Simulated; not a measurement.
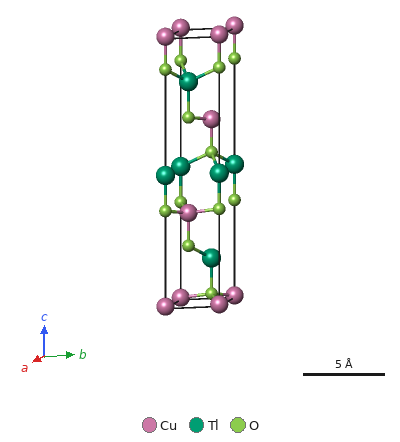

*The input geometry (ball-and-stick view of the cell 3 times as large as that of the calculation, set on its symmetry axes, seen slightly off an axis). An atom can appear more than once, as a periodic image.*

Near neighbours in the periodic cell (some may lie outside the picture): Cu has 4 O at 2.02 to 2.07 Å; Tl has 4 O at 2.23 to 2.25 Å; O has 3 Cu at 2.02 Å and 1 Tl at 2.25 Å; O has 1 Cu at 2.07 Å and 3 Tl at 2.23 Å.

# TlCuO2: single-point calculation

System: TlCuO2 (R3m, 4 atoms in the cell).
Method: independent-particle optics of PBE bands, plane waves, PAW, no spin polarisation.

The structure was built on a prototype by a generator; it need not be a known phase. The geometry comes from this level: r2SCAN.

Input file:
```yaml
crystal:
  lattice:
    - [1.7204907503, 0.9933257978, 5.6645198955]
    - [-1.7204907503, 0.9933257978, 5.6645198955]
    - [0.0, -1.9866515956, 5.6645198955]
  atoms:
    - { symbol: Cu, position: [1.0079880049, 0.0079880049, 0.0079880049] }
    - { symbol: Tl, position: [0.4939230893, 0.4939230893, 0.4939230893] }
    - { symbol: O, position: [0.3618097096, 0.3618097096, 0.3618097096] }
    - { symbol: O, position: [0.8862791962, 0.8862791962, 0.8862791962] }
kpoints:
  mp_grid: { grid: [6, 6, 6] }
hamiltonian:
  xc: pbe
scf:
  occupations: { method: fermi_dirac, width: 0.02 }
output:
  optics:
    e_range: [0, 12]
    de: 0.05
    sigma: 0.1
    bands: { spectra_wanted_up_to: 12 }
```

Run on 4 threads of Arm Neoverse V1, 24 GiB of memory available, shared host.

Launched with:
```bash
dft run input.yaml --threads 4 --pin off --max-ram 3686MiB --backend cpu --events-out ev --progress --plain --runs-dir out
```

Output:
```
basis.fft_grid_basis auto: the FFT boxes are laid along the combinations [[1, 0, -1], [0, 1, -1], [0, 0, 1]] of the cell's own vectors, 3.441, 3.441 and 6.003 Å long. The dense box has 24×24×45 points. Along the cell's own vectors, as sized, it would have 45×45×45, 3.52 times as many. Of the 6 symmetry operations that the crystal satisfies within crystal.symmetry.tolerance (time reversal apart; of a slab, those that keep its plane) the dense box along the cell's own vectors carries 6, and the one as laid loses 4 of those. basis.fft_grid_basis: typed keeps the cell's own vectors: state it where this run's energies or levels are differenced outside the engine with another run's, or held beside a run that keeps those vectors.
Engine: dft, aarch64-unknown-linux-gnu
Pseudopotentials: kind: paw
Pseudopotential: Cu, paw, valence charge 19, recommended cutoff 420 eV (normal), Cu.paw
Pseudopotential: Tl, paw, valence charge 13, recommended cutoff 420 eV (normal), Tl.paw
Pseudopotential: O, paw, valence charge 6, recommended cutoff 420 eV (normal), O.paw
Functional definition: PBE
  parameter kappa = 0.804
  parameter beta = 0.06672455060314922
  exchange = pbe_x(kappa = kappa, mu = beta*pi^2/3)
  correlation = pbe_c(beta = beta)
Crystal: 4 atoms, lattice volume = 58.084 Å³
Basis set: ecut = 420 eV, 1111 PW (Γ), FFT grids on a1−a3, a2−a3, a3
Bands: 27, of which v1, the nominal top of the filled ones, is band 22 counted from 1 (21 counted from 0)
Symmetry: 6 space group operations
Space group: R3m (ITA 160), of the structure as read, at distance tolerance 3.9e-5 Å
k-points: 32 of 216 (time reversal used)
Non-local potential: Cu, projectors of the file, l = 0: 3, l = 1: 2, l = 2: 3, l = 3: 1
Non-local potential: Tl, projectors of the file, l = 0: 2, l = 1: 2, l = 2: 2, l = 3: 1
Non-local potential: O, projectors of the file, l = 0: 2, l = 1: 2, l = 2: 1
PAW form: soft (Blöchl's): semilocal exchange-correlation on the pseudo side does not see the compensation charge
PAW one-centre angular grid: Cu, 590 points (default); XC on 64 Gauss nodes
PAW one-centre angular grid: Tl, 590 points (default); XC on 64 Gauss nodes
PAW one-centre angular grid: O, 110 points (default); XC on 64 Gauss nodes
Initial density: superposition of atomic densities (neutral atoms: chi_scale 0, normalization atom), corrected by the library's trained network
Initial wavefunctions: pseudopotential atomic-orbital guess
Functional: x = pbe(κ = 0.804, μ = 0.2195149727645171), c = pbe(β = 0.06672455060314922)
SCF iter   1: F=—  HF=-19200.864937 eV  |F-HF|=—  |Δ(HF+E_count)|=         —  Δρ=1.44e-2  dr2=9.03e-2  ethr=1.77e-3  ⟨swp⟩=5.9  Hψ=3671  notcnv=0
preconditioner: auto → LDOS  [insulator: Δε(μ)=0.051 eV  Ē_g=12.076 eV  σ=0.020 eV  W_gap=0.50  n_scr=22 (ndim 8)  ℏωp=29.2 eV  f_vac=0.060  D(μ)=5.11/eV (n_scr^D=60)  ε∞_Penn≈6.9  β→1.0]
SCF iter   2: F=—  HF=-19200.858227 eV  |F-HF|=—  |Δ(HF+E_count)|=   6.71e-3  Δρ=6.40e-3  dr2=2.01e-2  ethr=2.05e-4  ⟨swp⟩=2.0  Hψ=1260  notcnv=0  defer=11
SCF iter   3: F=—  HF=-19200.860180 eV  |F-HF|=—  |Δ(HF+E_count)|=   1.95e-3  Δρ=7.82e-3  dr2=2.84e-2  ethr=4.57e-5  ⟨swp⟩=2.6  Hψ=1283  notcnv=0  defer=11
SCF iter   4: F=—  HF=-19200.857973 eV  |F-HF|=—  |Δ(HF+E_count)|=   2.21e-3  Δρ=3.45e-3  dr2=6.70e-3  ethr=4.57e-5  ⟨swp⟩=2.0  Hψ=981  notcnv=0  defer=11
SCF iter   5: F=—  HF=-19200.857963 eV  |F-HF|=—  |Δ(HF+E_count)|=   1.06e-5  Δρ=3.58e-3  dr2=5.91e-3  ethr=1.52e-5  ⟨swp⟩=2.0  Hψ=978  notcnv=0  defer=11
SCF iter   6: F=—  HF=-19200.857301 eV  |F-HF|=—  |Δ(HF+E_count)|=   6.62e-4  Δρ=1.22e-3  dr2=1.04e-3  ethr=1.34e-5  ⟨swp⟩=2.0  Hψ=1138  notcnv=0  defer=11
SCF iter   7: F=—  HF=-19200.857147 eV  |F-HF|=—  |Δ(HF+E_count)|=   1.54e-4  Δρ=5.60e-4  dr2=1.49e-4  ethr=2.36e-6  ⟨swp⟩=2.5  Hψ=1338  notcnv=0  defer=11
SCF iter   8: F=—  HF=-19200.857131 eV  |F-HF|=—  |Δ(HF+E_count)|=   1.55e-5  Δρ=1.33e-4  dr2=1.28e-5  ethr=3.38e-7  ⟨swp⟩=2.1  Hψ=1149  notcnv=0  defer=11
SCF iter   9: F=—  HF=-19200.857119 eV  |F-HF|=—  |Δ(HF+E_count)|=   1.22e-5  Δρ=4.82e-5  dr2=1.35e-6  ethr=2.92e-8  ⟨swp⟩=1.0  Hψ=853  notcnv=0  defer=11
SCF iter  10: F=—  HF=-19200.857119 eV  |F-HF|=—  |Δ(HF+E_count)|=   5.60e-7  Δρ=2.56e-5  dr2=3.23e-7  ethr=3.07e-9  ⟨swp⟩=1.1  Hψ=857  notcnv=0  defer=11
SCF iter  11: F=—  HF=-19200.857119 eV  |F-HF|=—  |Δ(HF+E_count)|=   1.76e-8  Δρ=4.93e-6  dr2=1.19e-8  ethr=7.35e-10  ⟨swp⟩=1.0  Hψ=853  notcnv=0  defer=11
SCF iter  12: F=—  HF=-19200.857119 eV  |F-HF|=—  |Δ(HF+E_count)|=  6.91e-11  Δρ=1.19e-6  dr2=7.06e-10  ethr=2.71e-11  ⟨swp⟩=2.1  Hψ=970  notcnv=0  defer=11
SCF iter  13: F=—  HF=-19200.857119 eV  |F-HF|=—  |Δ(HF+E_count)|=  7.28e-12  Δρ=2.53e-7  dr2=3.41e-11  ethr=1.60e-12  ⟨swp⟩=1.3  Hψ=990  notcnv=0  defer=11
SCF iter  14: F=-19200.857119 eV  HF=-19200.857119 eV  |F-HF|=0.00e0  |Δ(HF+E_count)|=  3.64e-11  Δρ=4.48e-8  dr2=1.13e-12  ethr=1.00e-12  ⟨swp⟩=3.2  Hψ=1860  notcnv=0
SCF 1 converged in 14 iterations: F = -19200.857119 eV  dr2 = 1.13e-12
  greatest PAW one-centre occupation: 1.000 electrons in one spin orbital (limit 2), on the Cu atom at site 0 (counted from 0), in its partial waves of l = 0
```

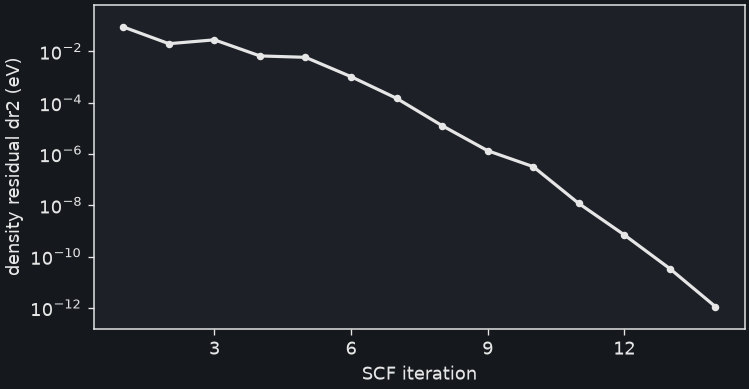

*Convergence of the self-consistent field: density residual dr2 against the SCF iteration.*

The residual falls almost steadily, with no more than small rises.

```
NSCF: frozen V_eff on 32 k-points
Optics k sum: 0 of 32 k-points
Optics k sum: 2 of 32 k-points
Optics k sum: 4 of 32 k-points
Optics k sum: 5 of 32 k-points
Optics k sum: 7 of 32 k-points
Optics k sum: 8 of 32 k-points
Optics k sum: 10 of 32 k-points
Optics k sum: 12 of 32 k-points
Optics k sum: 13 of 32 k-points
Optics k sum: 15 of 32 k-points
Optics k sum: 16 of 32 k-points
Optics k sum: 18 of 32 k-points
Optics k sum: 20 of 32 k-points
Optics k sum: 21 of 32 k-points
Optics k sum: 23 of 32 k-points
Optics k sum: 24 of 32 k-points
Optics k sum: 26 of 32 k-points
Optics k sum: 28 of 32 k-points
Optics k sum: 29 of 32 k-points
Optics k sum: 31 of 32 k-points
Optics k sum: 32 of 32 k-points
Optics k sum: 0 of 32 k-points
Optics k sum: 2 of 32 k-points
Optics k sum: 4 of 32 k-points
Optics k sum: 5 of 32 k-points
Optics k sum: 7 of 32 k-points
Optics k sum: 8 of 32 k-points
Optics k sum: 10 of 32 k-points
Optics k sum: 12 of 32 k-points
Optics k sum: 13 of 32 k-points
Optics k sum: 15 of 32 k-points
Optics k sum: 16 of 32 k-points
Optics k sum: 18 of 32 k-points
Optics k sum: 20 of 32 k-points
Optics k sum: 21 of 32 k-points
Optics k sum: 23 of 32 k-points
Optics k sum: 24 of 32 k-points
Optics k sum: 26 of 32 k-points
Optics k sum: 28 of 32 k-points
Optics k sum: 29 of 32 k-points
Optics k sum: 31 of 32 k-points
Optics k sum: 32 of 32 k-points
Optics k sum: 0 of 32 k-points
Optics k sum: 2 of 32 k-points
Optics k sum: 4 of 32 k-points
Optics k sum: 5 of 32 k-points
Optics k sum: 7 of 32 k-points
Optics k sum: 8 of 32 k-points
Optics k sum: 10 of 32 k-points
Optics k sum: 12 of 32 k-points
Optics k sum: 13 of 32 k-points
Optics k sum: 15 of 32 k-points
Optics k sum: 16 of 32 k-points
Optics k sum: 18 of 32 k-points
Optics k sum: 20 of 32 k-points
Optics k sum: 21 of 32 k-points
Optics k sum: 23 of 32 k-points
Optics k sum: 24 of 32 k-points
Optics k sum: 26 of 32 k-points
Optics k sum: 28 of 32 k-points
Optics k sum: 29 of 32 k-points
Optics k sum: 31 of 32 k-points
Optics k sum: 32 of 32 k-points
Optics k sum: 0 of 32 k-points
Optics k sum: 2 of 32 k-points
Optics k sum: 4 of 32 k-points
Optics k sum: 5 of 32 k-points
Optics k sum: 7 of 32 k-points
Optics k sum: 8 of 32 k-points
Optics k sum: 10 of 32 k-points
Optics k sum: 12 of 32 k-points
Optics k sum: 13 of 32 k-points
Optics k sum: 15 of 32 k-points
Optics k sum: 16 of 32 k-points
Optics k sum: 18 of 32 k-points
Optics k sum: 20 of 32 k-points
Optics k sum: 21 of 32 k-points
Optics k sum: 23 of 32 k-points
Optics k sum: 24 of 32 k-points
Optics k sum: 26 of 32 k-points
Optics k sum: 28 of 32 k-points
Optics k sum: 29 of 32 k-points
Optics k sum: 31 of 32 k-points
Optics k sum: 32 of 32 k-points
WARN: output.optics: on 1 of the rows wanted, those up to 12.000 eV, the energy-loss function is not bounded in the bands left out, and is left empty along some axis. In full: what the bands over the 41 summed would add to eps1, eps2 and the energy-loss function is held between a lower and an upper bound (9 Lanczos steps). eps1, eps2 and their loss function (loss_summed_bands) are given on every row as the summed bands alone make them. Along an axis, on a row where the two bounds hold the loss function to about 1 % of the greater of itself and 0.5 % of |1/eps|, its cell (loss_completed) is given, with the completed eps1 and eps2 that it is formed of (a cell that is left empty reads nan in the table and null in the record). The two bounds hold it so along every axis on 239 of the 240 rows up to 12.000 eV; on the other 1, the lowest at 0.050 eV, those cells are left empty along some axis; the steps ended with no row wanted left that a further step could bound, as where the summed bands' own error is too great, or, of a sum inside the cells of its k-points, where these part, or are assumed to part, too far in what the bands left out add (a denser output.optics.nscf_kmesh narrows that). The run works to bound the rows up to 12.000 eV and no higher ones: a peak of the loss function over that energy may be left empty with no warning. To have the run work for it, set output.optics.bands.spectra_wanted_up_to to a higher energy. perfect_screening_sum, loss_f_sum_n_eff and, beside carriers, perfect_screening_limit are those of loss_summed_bands: over the bounded function the two sums would run over rows that are not all bounded, and lack what the bands left out lay past the top of the energy grid. Bounded is said of the bands left out alone, which are those that the basis at basis.ecutwfc holds: it says nothing of that cutoff, of the k-point mesh, of what the sum inside its cells errs by (eps2_relative_error), of the factors of all_electron_strengths, nor of how far the SCF is converged. The bands left out are taken at the k-points, and what their mean over the points' cells stands off that by is in neither bound: the run's estimate of it, which the test of a row counts in, is 0.19 % of |eps| at the most among the values given; where the mean stood off by over 0.5 % the points' spread read 0.1 to 3 times that
SCF converged after 14 iterations
Free energy (F): -19200.857119 eV
Harris-Foulkes:  -19200.857119 eV  (|F-HF|=0.00e0)
Internal energy: -19200.849971 eV  (E = F + TS)
E sigma→0 (E₀):  -19200.853545 eV
Entropy (-TS):   -0.007148 eV (-1.787 meV/atom)
Fermi energy:    9.942068 eV
--- Per-component energies (eV) ---
  E_band       = -460.046783
  E_kinetic    = 983.621146
  E_local      = -6948.946306  (includes V_loc(G=0)·N_el)
  E_nonlocal   = 812.171669
  E_hartree    = 2973.085196
  E_xc         = -462.427363
  E_vxc        = -439.346151  (∫ρ·V_xc dr)
  E_paw        = -12153.892305  (= ΣΔE_a)
  E_vpaw       = -813.722623  (= ΣTr[D̂ρ^β])
  E_aug_tail   = 0.005062  (compensation charges beyond the density's cutoff)
  E_ewald      = -4404.467072
  E_smearing   = -0.007148  (= −TS)
  E_closure    = -0.000000  (closes the sum)
  Σ components = -19200.857119   (vs F -19200.857119, Δ=0.00e0)
--- Band table (eV; the first three rows and the last of 32) ---
  k-point 0: bands = ["-101.7856", "-59.1927", "-59.1927", "-59.1511", "-9.3418", "-8.5925", "-1.8918", "-1.8918", "-1.6180", "-1.3188", "-1.3188", "2.4348", "5.2141", "5.2141", "6.1558", "6.9815", "6.9815", "7.1997", "8.3325", "8.3325", "9.4643", "10.2250", "10.2250", "12.6345", "15.1688", "19.7432", "19.7432"]
  k-point 1: bands = ["-101.7856", "-59.1932", "-59.1928", "-59.1511", "-9.2550", "-8.5468", "-1.8624", "-1.7713", "-1.5374", "-1.3339", "-1.3296", "2.6583", "4.9654", "5.3201", "5.7480", "6.2354", "6.8078", "8.2100", "8.3366", "8.3500", "9.3334", "9.9480", "9.9716", "13.4355", "15.4904", "17.2700", "19.2789"]
  k-point 2: bands = ["-101.7856", "-59.1942", "-59.1931", "-59.1510", "-9.0879", "-8.4521", "-1.8280", "-1.5985", "-1.3557", "-1.2601", "-1.2462", "3.0209", "4.6093", "4.8793", "5.5472", "5.9653", "6.4631", "8.2890", "8.3403", "8.6100", "8.9484", "9.3740", "10.3629", "13.8255", "15.5841", "16.3925", "18.5788"]
  k-point 31: bands = ["-101.7857", "-59.1927", "-59.1927", "-59.1511", "-9.2573", "-8.6778", "-1.8911", "-1.8911", "-1.7347", "-1.3163", "-1.3163", "2.5897", "5.2031", "5.2031", "5.7497", "6.9309", "6.9309", "8.1885", "8.4075", "8.4075", "9.6422", "10.1994", "10.1994", "11.3173", "16.6364", "18.6206", "19.9453"]
```

File optics_head.txt:
```
# E[eV]	eps2_interband_xx	eps2_interband_yy	eps2_interband_zz	eps2_interband_xy	eps2_interband_xz	eps2_interband_yz	eps1_interband_xx	eps1_interband_yy	eps1_interband_zz	eps1_interband_xy	eps1_interband_xz	eps1_interband_yz	eps2_xx	eps2_yy	eps2_zz	eps2_xy	eps2_xz	eps2_yz	eps1_xx	eps1_yy	eps1_zz	eps1
# format = dft-optics/6
# intraband_term = drude
# n_periodic_directions = 3
# eps1_interband_at_0(xx yy zz xy xz yz) = 92.935712 92.935712 47.132897 -0.000000 0.000000 -0.000000
# eps1_interband_at_0_completed(xx yy zz) = 93.181685 93.181685 47.378580
# k_sum = mesh_cells
# eps2_relative_error = 0.0023
# drude_weight_relative_error = 0.0103
# eps1_interband_at_0_relative_error = 0.0494
# f_sum_interband_n_eff(xx yy zz) = 16.786045 16.786045 16.870508
# f_sum_interband_n_eff_momentum_only(xx yy zz) = 12.754350 12.754350 12.789237
# fermi_ev = 9.934507
# fermi_mp_grid = 6 6 6
# fermi_mp_shift = 0 0 0
# occupation_method = fermi_dirac
# smearing_width_ev = 2e-2
# drude_damping_ev = 0e0
# drude_plasma_energy_squared_ev2(xx yy zz xy xz yz) = 5.409152 5.409152 1.351840 0.000000 0.000000 0.000000
# drude_plasma_energy_ev(xx yy zz) = 2.325758 2.325758 1.162687
# f_sum_intraband_n_eff(xx yy zz) = 0.227863 0.227863 0.056947
# unresolved_interband_energy_squared_ev2(xx yy zz xy xz yz) = 0.000000 0.000000 0.000000 0.000000 0.000000 0.000000
# f_sum_unresolved_interband_n_eff(xx yy zz) = 0.000000 0.000000 0.000000
# f_sum_n_eff(xx yy zz) = 17.013907 17.013907 16.927455 of n_electrons = 44.000000
# loss_f_sum_n_eff(xx yy zz) = 17.013564 17.013564 16.926630
# perfect_screening_sum(xx yy zz) = 1.000000 1.000000 1.000000
# perfect_screening_sum_on_rows(xx yy zz) = 0.999996 0.999996 0.999830
# perfect_screening_limit(xx yy zz) = 1.000000 1.000000 1.000000
# the maxima of the summed bands' own loss function (the loss_summed_bands columns) are measured between the rows too: peak_sampling_summed_bands says what part of their heights the rows count for, and missed_extrema_summed_bands lists those of which they count for under four fifths, the half width
# peak_sampling_summed_bands_xx(least_part_sampled least_sampled_at_ev n_extrema n_missed) = 9.792808e-1 0.9316258307215625 14 0
# peak_sampling_summed_bands_yy(least_part_sampled least_sampled_at_ev n_extrema n_missed) = 9.792808e-1 0.9316258307215625 14 0
# peak_sampling_summed_bands_zz(least_part_sampled least_sampled_at_ev n_extrema n_missed) = 9.675744e-1 0.23981169086217574 12 0
# peak_sampling_completed and missed_extrema_completed say the same of the loss function that is bounded in the bands left out (the loss_completed columns), of its maxima between two points that are bounded alone
# peak_sampling_completed_xx(least_part_sampled least_sampled_at_ev n_extrema n_missed) = 9.433223e-1 2.721609899354528 15 0
# peak_sampling_completed_yy(least_part_sampled least_sampled_at_ev n_extrema n_missed) = 9.433223e-1 2.7216098993545272 15 0
# peak_sampling_completed_zz(least_part_sampled least_sampled_at_ev n_extrema n_missed) = 9.589038e-1 0.23861025756417156 12 0
# n_bands = 41
# n_bands_set_by = photon_energy
# the loss_summed_bands columns' heights are not shown to be converged in n_bands (drawn for output.optics.bands)
# valid_up_to_ev = 20.371368
# evaluated_top_ev = 137.000000
# all_electron_strengths = true
# band_completion = completed
# the eps1, eps2 and loss_summed_bands columns, and eps_inf_summed_bands or eps1_interband_at_0, are the summed bands' own on every row. eps_inf is eps_inf_completed where that is given along all three axes. loss_summed_bands is the loss function of that eps1 and eps2 (beside carriers the total's).
# response = whole
# tolerance = 0.01
# method = lanczos_chains
# lanczos_steps = 9
# chains_run = together
# ended_by = wanted_rows_settled
# boundable_up_to_ev = 19.610605
# wanted_up_to_ev = 12.000000
# the run works to bound the rows up to wanted_up_to_ev and no higher ones, so that a peak of the completed columns over that energy may read nan with no warning: a higher spectra_wanted_up_to under output.optics.bands (a deck at auto types it in the place of auto) has the run work for it too
# change_inside_cells = 0.0019 (estimated)
# the bands left out are taken at the k-points, and what their mean over the points' cells stands off that by is in neither bound: this much, as a part of |eps| at the most among the values given, which the test of a row counts in (under method = linear_solves it holds an estimate of how far a sum a
# bound_at_0(xx yy zz) = bounded bounded bounded
# rows_by_bound_xx(bounded bounds_too_wide limited_by_band_error limited_by_mesh_spread above_boundable_range not_finite) = 239 0 1 0 0 0
# rows_by_bound_yy(bounded bounds_too_wide limited_by_band_error limited_by_mesh_spread above_boundable_range not_finite) = 239 0 1 0 0 0
# rows_by_bound_zz(bounded bounds_too_wide limited_by_band_error limited_by_mesh_spread above_boundable_range not_finite) = 239 0 1 0 0 0
# bounded_ranges_ev_xx = 0.100000-12.000000
# bounded_ranges_ev_yy = 0.100000-12.000000
# bounded_ranges_ev_zz = 0.100000-12.000000
```

Key numbers:

- outcome: converged
- space group (tolerance 0.01 Å): R3m (160)
- electrons treated: 44
- free energy: −19200.8571 eV
- Fermi energy: 9.942 eV
- band gap: none (metallic)
- wall time: 88 s (CPU time 5.7 min)
- peak memory: 0.87 GiB

Notes:

Notes on the run: the optical spectrum is taken on partly filled bands. The run has no spin polarisation, so a magnetic state may lie lower. Spin–orbit coupling is left out, which matters for Tl.
